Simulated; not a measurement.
# HfN/SiC/HfN: the effect of an inserted layer, part 3 of 7

What does a monolayer at the interface do to tunnelling in HfN/SiC/HfN? Both electrodes are HfN rock salt(111); the barrier is SiC zinc blende(111) (whole bilayers). In the first transport cell, after relaxation, the nearest pair of electrode and barrier is N–C at 3.29 Å, at a slant, too long for a bond, at the lower face and N–Si at 1.76 Å, along the normal, at the upper one. A gap without bonds adds to the barrier. Added layers are forced onto the same net, whatever their own spacing. All share a net of side 3.15 Å, which strains the lower electrode by -1.7 % and the barrier by +1.7 %, against typed lattice constants near PBE's. The first steps treat the bulk electrodes alone.

PBE DFT, plane waves, PAW files (the session's first sound run).

So far. Step 3 (Relaxing the interfaces, 14 atoms): The largest force component on a free atom ends at 0.030 eV/Å. At one or more of this run's solves the program warned of density in the dipole ramp over its bound, where dipole, forces and levels can be off.

**4. T(E) of the junction, inserted clean, atomic planes in the barrier 6**

This step: PBE DFT, plane waves, PAW files; ballistic transmission by layer matching between semi-infinite leads.

System of this step: HfN/SiC/HfN. The cell holds 36 atoms: 16 N, 14 Hf, 3 C and 3 Si. Cell: a = 3.150 Å, b = 3.150 Å, c = 60.781 Å, α = 90.0°, β = 90.0°, γ = 120.0°. Regions: left electrode, 15 atoms (8 N and 7 Hf); barrier, 6 atoms (3 C and 3 Si); right electrode, 15 atoms (8 N and 7 Hf). Vacuum lies along c.

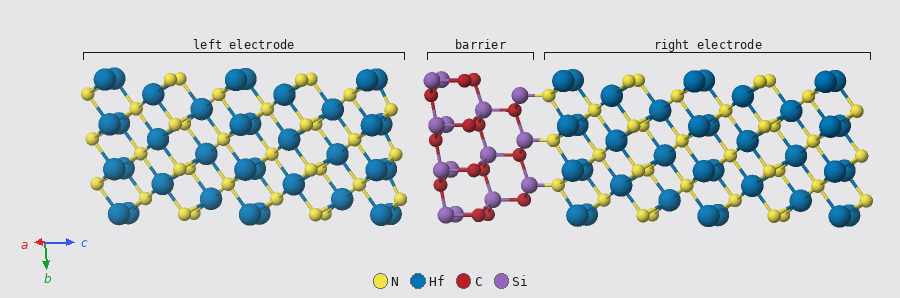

The cell of this step (nitrogen yellow, hafnium blue, carbon red, silicon purple). 1×3×1 cells are drawn. Some periodic images of atoms are drawn too.

The relaxed core is set between ideal electrode layers (this cell holds 6 atomic planes between the electrodes; where that differs from the relaxed slab, whole periods were copied in or cut out without a new relaxation), which the solver continues as semi-infinite leads. A wide energy window on a coarse mesh (12×12) shows where the Fermi level lies against the barrier's bands; the projected density of states shows how far the metals' states reach in.

The input, input.yaml:

```yaml
crystal:
  lattice:
    - [3.15, 0.0, 0.0]
    - [-1.575, 2.7279800219, 0.0]
    - [0.0, 0.0, 60.7809126917]
  atoms:
    - { symbol: "N", position: [0.66666667, 0.33333333, 0.1151677342] }
    - { symbol: Hf, position: [0.0, 0.0, 0.1371740618] }
    - { symbol: "N", position: [0.33333333, 0.66666667, 0.1591803894] }
    - { symbol: Hf, position: [0.66666667, 0.33333333, 0.181186717] }
    - { symbol: "N", position: [0.0, 0.0, 0.2031930446] }
    - { symbol: Hf, position: [0.33333333, 0.66666667, 0.2251993722] }
    - { symbol: "N", position: [0.66666667, 0.33333333, 0.2472056998] }
    - { symbol: Hf, position: [0.0, 0.0, 0.2692120274] }
    - { symbol: "N", position: [0.33333333, 0.66666667, 0.291218355] }
    - { symbol: Hf, position: [0.66666667, 0.33333333, 0.3132246826] }
    - { symbol: "N", position: [0.0, 0.0, 0.3352310102] }
    - { symbol: Hf, position: [0.33333333, 0.66666667, 0.3572373378] }
    - { symbol: "N", position: [0.66666667, 0.33333333, 0.3792436654] }
    - { symbol: Hf, position: [0.0, 0.0, 0.401249993] }
    - { symbol: "N", position: [0.33333333, 0.66666667, 0.4158774925] }
    - { symbol: C, position: [0.66666667, 0.33333333, 0.4608877962] }
    - { symbol: Si, position: [0.0, 0.0, 0.4664965545] }
    - { symbol: C, position: [0.0, 0.0, 0.4992641869] }
    - { symbol: Si, position: [0.33333333, 0.66666667, 0.50893828] }
    - { symbol: C, position: [0.33333333, 0.66666667, 0.540426357] }
    - { symbol: Si, position: [0.66666667, 0.33333333, 0.5503961989] }
    - { symbol: "N", position: [0.66666667, 0.33333333, 0.5793737986] }
    - { symbol: Hf, position: [0.0, 0.0, 0.598750007] }
    - { symbol: "N", position: [0.33333333, 0.66666667, 0.6207563346] }
    - { symbol: Hf, position: [0.66666667, 0.33333333, 0.6427626622] }
    - { symbol: "N", position: [0.0, 0.0, 0.6647689898] }
    - { symbol: Hf, position: [0.33333333, 0.66666667, 0.6867753174] }
    - { symbol: "N", position: [0.66666667, 0.33333333, 0.708781645] }
    - { symbol: Hf, position: [0.0, 0.0, 0.7307879726] }
    - { symbol: "N", position: [0.33333333, 0.66666667, 0.7527943002] }
    - { symbol: Hf, position: [0.66666667, 0.33333333, 0.7748006278] }
    - { symbol: "N", position: [0.0, 0.0, 0.7968069554] }
    - { symbol: Hf, position: [0.33333333, 0.66666667, 0.818813283] }
    - { symbol: "N", position: [0.66666667, 0.33333333, 0.8408196106] }
    - { symbol: Hf, position: [0.0, 0.0, 0.8628259382] }
    - { symbol: "N", position: [0.33333333, 0.66666667, 0.8848322658] }
kpoints:
  mp_grid: { grid: [12, 12, 1] }
scf:
  occupations: { method: fermi_dirac, width: 0.1 }
  max_iter: 150
hamiltonian:
  xc: pbe
output:
  transmission:
    kmesh: [12, 12]
    e_range: [-2, 3]
    de: 0.1
    leads: [[6, 8], [28, 30]]
  dos: { projected: true, e_range: [-6, 5], de: 0.05 }
  write_potential: true
  write_density: true
  volumetric_format: npy
```

The run is started by

```sh
> dft run input.yaml --threads 4 --pin off --max-ram 10240MiB --backend cpu --events-out ev --progress --plain --runs-dir out
```

Numbers of over 12 decimals in the logs are rounded to 6 here.

The program printed:

```text
[...]
Crystal: 36 atoms, lattice volume = 522.299 Å³
Basis set: ecut = 420 eV, 10103 PW (Γ)
Bands: 281, of which v1, the nominal top of the filled ones, is band 234 counted from 1 (233 counted from 0)
Symmetry: 6 space group operations
[...]
k-points: 19 of 144 (time reversal used)
[...]
SCF iter   1: F=—  HF=-228945.332084 eV  |F-HF|=—  |Δ(HF+E_count)|=         —  Δρ=1.37e-2  dr2=7.38e1  ethr=1.77e-3  ⟨swp⟩=7.1  Hψ=21323  notcnv=0  defer=357
[...]
SCF iter  14: F=-228944.889610 eV  HF=-228944.889610 eV  |F-HF|=8.27e-8  |Δ(HF+E_count)|=   1.69e-8  Δρ=1.86e-6  dr2=7.01e-8  ethr=2.14e-11  ⟨swp⟩=15.6  Hψ=29173  notcnv=0
SCF 1 converged in 14 iterations: F = -228944.889610 eV  dr2 = 7.01e-8
[...]
transmission: 107 of 1045 steps passed
transmission: 209 of 1045 steps passed
[...]
transmission: 1045 of 1045 steps passed
WARN: The output density's exchange-correlation potential varies sharply where the density is thin. Do not read a vacuum level from v_tot or v_xc, or from such a field of the output density. On a cell that repeats whose density bears no net charge and no dipole along the vacuum's axis use v_es (v_loc + v_h of the components); under efield.dipole_correction with no amplitude use v_es + v_field, which holds any externa [...]
SCF converged after 14 iterations
Free energy (F): -228944.889610 eV
[...]
Internal energy: -228944.448235 eV  (E = F + TS)
E sigma→0 (E₀):  -228944.668922 eV
Entropy (-TS):   -0.441375 eV (-12.260 meV/atom)
Fermi energy:    14.014740 eV
[...]
--- Band table (eV; the first three rows and the last of 19) ---
  k-point 0: bands = [... 230 lower, 13.8054, 14.0176, 14.1026, 14.1026, 14.1062, 14.1728, 14.1728, 14.2704, ... 43 higher]
  k-point 1: bands = [... 230 lower, 13.8031, 13.9745, 14.0419, 14.1182, 14.1783, 14.2590, 14.2961, 14.3276, ... 43 higher]
  k-point 2: bands = [... 230 lower, 13.7794, 13.7850, 13.7980, 14.1535, 14.2425, 14.3280, 14.4259, 14.5686, ... 43 higher]
  k-point 18: bands = [... 230 lower, 14.8866, 14.9042, 14.9059, 14.9514, 14.9577, 14.9712, 15.2159, 15.3634, ... 43 higher]
--- Transmission ---
  basis      : 73 plane waves across, 55 finite elements along
  points     : 19, standing for a mesh of 12 x 12
  energies   : 51 from -2.000000 to 3.000000 eV about the Fermi level, 0.100000 eV apart; the leads are filled to 0.000000 eV, and channels, transmission and decay are at 0.000000 eV
  crystal 0  : Hf1N1, at the sites [6, 8], period 2.6751 Å, over 18.73 Å; its Hamiltonian steps by up to 84.1 meV: too much for a lead, lay more layers or, if its atoms are ordered, name the step of that order
    offset         : up to 0.0000 Å between an atom of the period and one for which it stands
    channels       : 1.333333e0 a spin
    conductance    : none, the energies end too early or step too widely for 300 K: set another output.transmission.e_range or a lower de, or, where they end at an eighth of basis.ecutwfc, a higher one
    slowest decay  : 0.3573 /Å at (0.3333, 0.3333)
[...]
channels       : 1.375000e0 a spin
[...]
slowest decay  : 0.3526 /Å at (0.3333, 0.3333)
  junction   : crystal 0 to crystal 1, 16.21 to 44.26 Å
    transmission   : 9.910785e-2 a spin
[...]
```

Wall time 5.9 min (4 threads of Arm Neoverse V1, shared host); peak memory 4.9 GiB.

Numbers from this step:

* free energy: -228944.8896 eV
* Fermi energy: 14.01 eV
* level to which the leads are filled: 0 eV from the Fermi level
* transmission at the Fermi level (a spin, zone mean): 0.09911
* channels of the lower lead: 1.333
* channels of the upper lead: 1.375
* potential step in the lower lead: 84.1 meV
* potential step in the upper lead: 14 meV

One spin. The transmission, zone mean by energy, zero at the Fermi level:

```tsv
energy (eV)	transmission, zone mean
-2.00	0.0241
-1.70	0.0160
-1.50	0.0281
-1.40	0.0254
-1.10	0.00292
-0.80	0.00259
-0.50	0.00501
-0.20	0.0319
0.00	0.0991
0.10	0.140
0.40	0.00889
0.60	0.00241
0.90	7.0e-4
1.20	4.0e-4
1.50	3.6e-4
1.80	6.5e-4
2.10	0.00254
2.40	0.00278
2.70	0.00541
3.00	0.00649
```

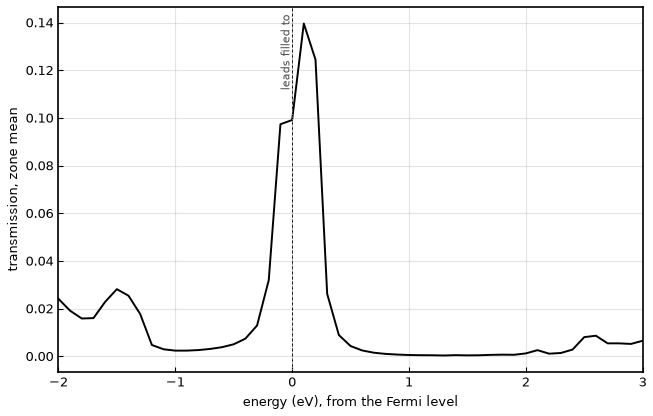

Transmission, zone mean against energy.

One spin. Open channels, zone mean against energy, zero at the Fermi level:

```tsv
energy (eV)	lower lead	upper lead
-2.00	0.396	0.396
-1.70	0.521	0.521
-1.40	0.729	0.729
-1.10	0.729	0.729
-0.80	0.938	0.944
-0.50	1.11	1.11
-0.20	1.15	1.24
0.00	1.33	1.38
0.10	1.38	1.38
0.40	1.5	1.5
0.60	1.5	1.5
0.90	1.62	1.67
1.20	1.71	1.75
1.50	1.67	1.75
1.80	1.67	1.67
2.10	1.98	1.98
2.40	2.02	1.98
2.70	2.52	2.48
3.00	2.71	2.71
```

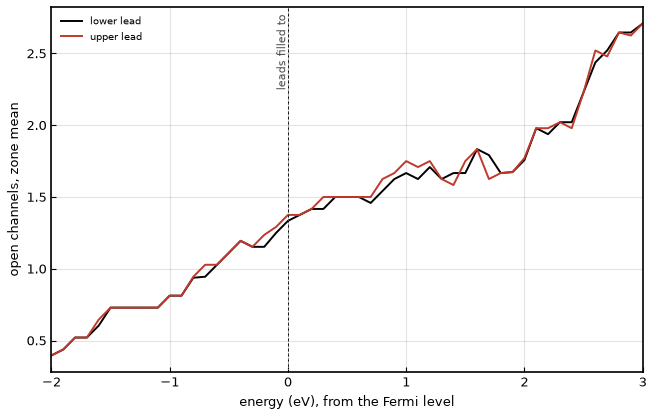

Open channels, zone mean against energy.

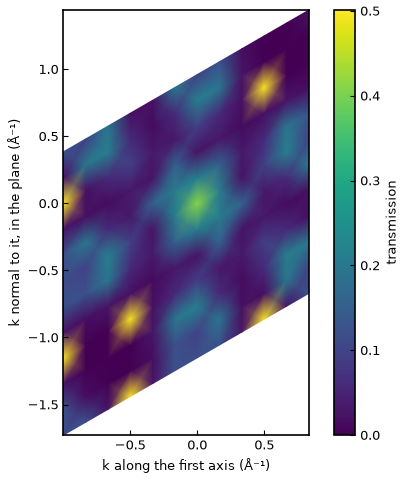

Transmission over k1 and k2. At 0.0000 eV from the Fermi level.

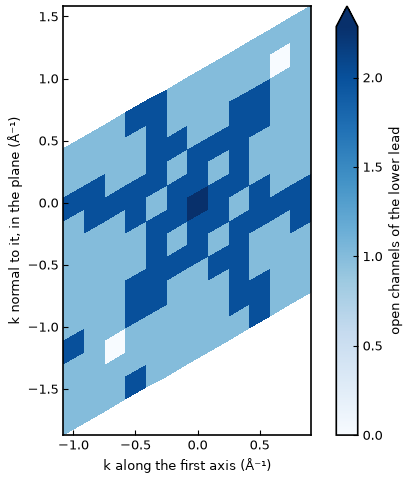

Open channels of the lower lead over k1 and k2. At 0.0000 eV from the Fermi level.

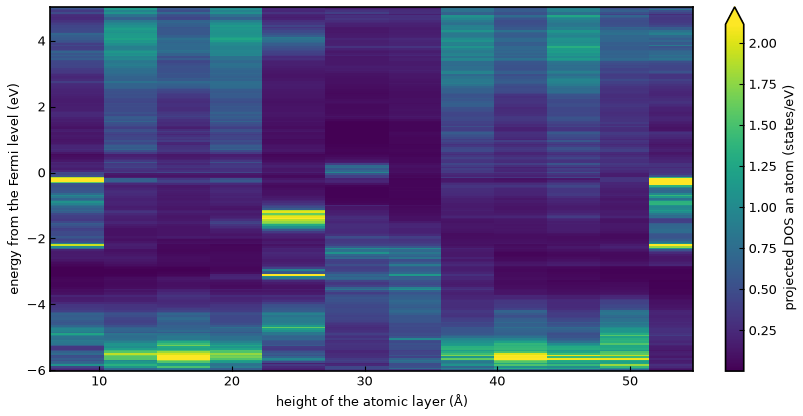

Projected DOS an atom over height of the atomic layer and energy from the Fermi level. Layers: N Hf N Hf N Hf N Hf N Hf N Hf N Hf N SiC C Si C Si N Hf N Hf N Hf N Hf N Hf N Hf N Hf N; projections on atoms miss part of the total, and the computed bands can run out at the top of the range; a column is the mean of 3 neighbouring layers, the last of those left over.

At the Fermi level the transmission is 0.099, as a zone mean for one spin on this coarse mesh. At the Fermi level the layers of this cell's barrier hold from 0.043 to 1.9 states an eV and atom. In the worse lead the potential repeats within 84 meV, which the program flags as too much for a lead, so G carries that doubt.

**5. Conductance, inserted clean, atomic planes in the barrier 6**

The conductance needs T(E) within ten thermal energies of the Fermi level, on steps under 1.5 kT, and a finer mesh (30×30), since the current can rest on few wavevectors.

input.yaml: that of step 4 with these lines changed.

```diff
@@ -51,9 +51,5 @@
   transmission:
-    kmesh: [12, 12]
-    e_range: [-2, 3]
-    de: 0.1
+    kmesh: [30, 30]
+    e_range: [-0.26, 0.27]
+    de: 0.0375
     leads: [[6, 8], [28, 30]]
-  dos: { projected: true, e_range: [-6, 5], de: 0.05 }
-  write_potential: true
-  write_density: true
-  volumetric_format: npy
```

The program printed:

```text
[...]
Crystal: 36 atoms, lattice volume = 522.299 Å³
Basis set: ecut = 420 eV, 10103 PW (Γ)
Bands: 281, of which v1, the nominal top of the filled ones, is band 234 counted from 1 (233 counted from 0)
Symmetry: 6 space group operations
[...]
k-points: 19 of 144 (time reversal used)
[...]
SCF iter   1: F=—  HF=-228945.332084 eV  |F-HF|=—  |Δ(HF+E_count)|=         —  Δρ=1.37e-2  dr2=7.38e1  ethr=1.77e-3  ⟨swp⟩=7.1  Hψ=21323  notcnv=0  defer=357
[...]
SCF iter  14: F=-228944.889610 eV  HF=-228944.889610 eV  |F-HF|=8.27e-8  |Δ(HF+E_count)|=   1.69e-8  Δρ=1.86e-6  dr2=7.01e-8  ethr=2.14e-11  ⟨swp⟩=15.6  Hψ=29173  notcnv=0
SCF 1 converged in 14 iterations: F = -228944.889610 eV  dr2 = 7.01e-8
[...]
transmission: 395 of 3913 steps passed
transmission: 786 of 3913 steps passed
[...]
transmission: 3913 of 3913 steps passed
SCF converged after 14 iterations
Free energy (F): -228944.889610 eV
[...]
Internal energy: -228944.448235 eV  (E = F + TS)
E sigma→0 (E₀):  -228944.668922 eV
Entropy (-TS):   -0.441375 eV (-12.260 meV/atom)
Fermi energy:    14.014740 eV
[...]
--- Band table (eV; the first three rows and the last of 19) ---
  k-point 0: bands = [... 230 lower, 13.8054, 14.0176, 14.1026, 14.1026, 14.1062, 14.1728, 14.1728, 14.2704, ... 43 higher]
  k-point 1: bands = [... 230 lower, 13.8031, 13.9745, 14.0419, 14.1182, 14.1783, 14.2590, 14.2961, 14.3276, ... 43 higher]
  k-point 2: bands = [... 230 lower, 13.7794, 13.7850, 13.7980, 14.1535, 14.2425, 14.3280, 14.4259, 14.5686, ... 43 higher]
  k-point 18: bands = [... 230 lower, 14.8866, 14.9042, 14.9059, 14.9514, 14.9577, 14.9712, 15.2159, 15.3634, ... 43 higher]
--- Transmission ---
  basis      : 73 plane waves across, 43 finite elements along
  points     : 91, standing for a mesh of 30 x 30
  filling    : by the input's occupations and mesh, since the crystals that have channels conduct as metals do. If one of these is a semiconductor, that mesh has misplaced its level
[...]
filled         : 29.8 meV under the level at which it is neutral
    channels       : 1.286667e0 a spin
    conductance    : 1.1545e15 S/m² at 300 K; may be off by some 0.0 % by where its bands' edges are placed, 3.2 % from the k-mesh, 1.6 % from the distance to neutral
    slowest decay  : 0.1445 /Å at (0.3333, 0.3000)
[...]
filled         : 7.4 meV under the level at which it is neutral
    channels       : 1.293333e0 a spin
[...]
slowest decay  : 0.1328 /Å at (0.3333, 0.3000)
  junction   : crystal 0 to crystal 1, 16.21 to 44.26 Å
    transmission   : 8.102516e-2 a spin
    conductance    : 8.0352e13 S/m² at 300 K (8.0039e13 on every other point, 8.0731e13 on every other energy)
    error estimate : 0.5 % from the energy spacing and 0.1 % from band edges of the leads and from resonances (wavevectors taken as independent; lower de), 4.2 % from the k-mesh, 130.6 % from the steps of its leads' Hamiltonians or their offsets (lay more layers), 5.0 % from the distance to neutral
    resistance     : 1.1584e-2 Ω µm² beyond half of each lead's own
```

Wall time 5.9 min (4 threads); peak memory 4.1 GiB; 23 min of CPU time.

Numbers from this step:

```yaml
transmission_at_the_fermi_level_a_spin_zone_mean: 0.08103
channels_of_the_lower_lead: 1.287
channels_of_the_upper_lead: 1.293
ballistic_conductance_of_the_lower_lead: 1.15e15 S/m²
ballistic_conductance_of_the_upper_lead: 1.17e15 S/m²
junction_conductance: 8.04e13 S/m²
error_estimates_by_source_in_the_log_s_order: 0.5, 0.1, 4.2, 130.6, 5 %
resistance_area_product_beyond_the_leads: 0.01158 Ω um²
```

One spin. The transmission, zone mean by energy, zero at the Fermi level:

```tsv
energy (eV)	transmission, zone mean
-0.260	0.0177
-0.223	0.0250
-0.185	0.0380
-0.147	0.0653
-0.110	0.0977
-0.072	0.0997
-0.035	0.0845
0.003	0.0810
0.040	0.0903
0.077	0.107
0.115	0.134
0.152	0.159
0.190	0.151
0.228	0.0864
0.265	0.0416
```

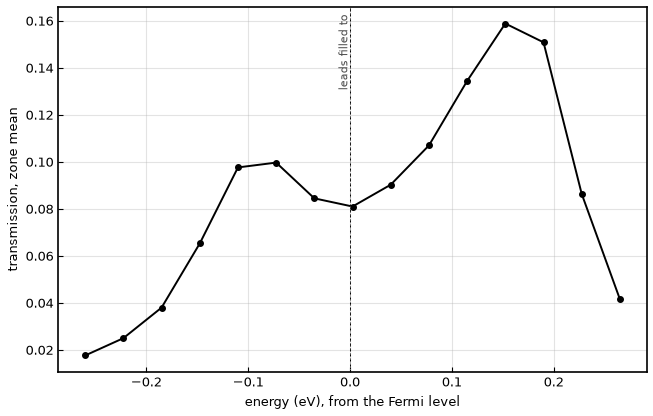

Transmission, zone mean against energy.

One spin. Table of open channels, zone mean by energy, zero at the Fermi level:

```tsv
energy (eV)	lower lead	upper lead
-0.260	1.15	1.18
-0.223	1.18	1.18
-0.185	1.19	1.17
-0.147	1.18	1.19
-0.110	1.21	1.21
-0.072	1.21	1.23
-0.035	1.25	1.27
0.003	1.29	1.29
0.040	1.31	1.33
0.077	1.33	1.34
0.115	1.33	1.35
0.152	1.36	1.41
0.190	1.4	1.45
0.228	1.45	1.45
0.265	1.47	1.46
```

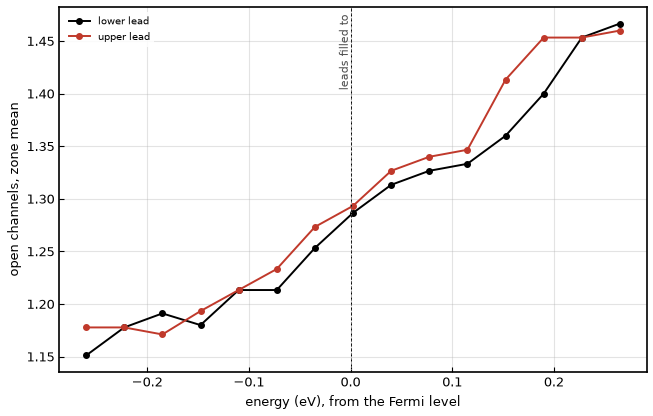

Open channels, zone mean against energy.

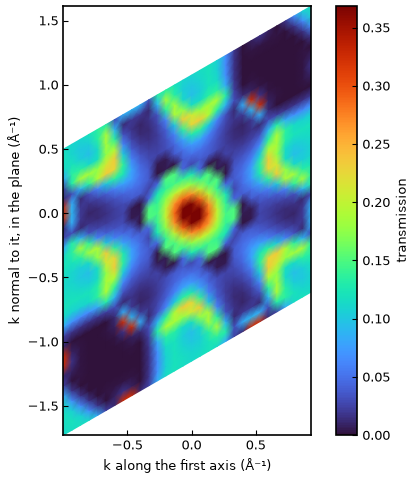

Transmission over k1 and k2. At 0.0025 eV from the Fermi level.

G = 8.0e13 S/m² (1/G = 0.0124 Ω µm²). The largest error estimate is 131 %, from the leads' potential steps. In the worse lead the potential repeats within 84 meV, which the program flags as too much for a lead, so G carries that doubt. By hand, Landauer's formula with T at one energy: G = (e²/h) ΣT / A = 3.874e-5 S × 0.162 / 8.593 Å² = 7.3e13 S/m², with T summed over both spins. The printed value averages T over the Fermi window and is 1.1 times this.

(Part 3 of 7 ends here.)

[Logs are printed without paths, hosts, clocks, repeated set-up lines and the standing remarks that a program may print on its own settings, such as how far it seeks lower states.]

[Hosts, paths, dates, database ids (printed as entryN), source tags and the programs' standing remarks are cut or masked in the printed files.]
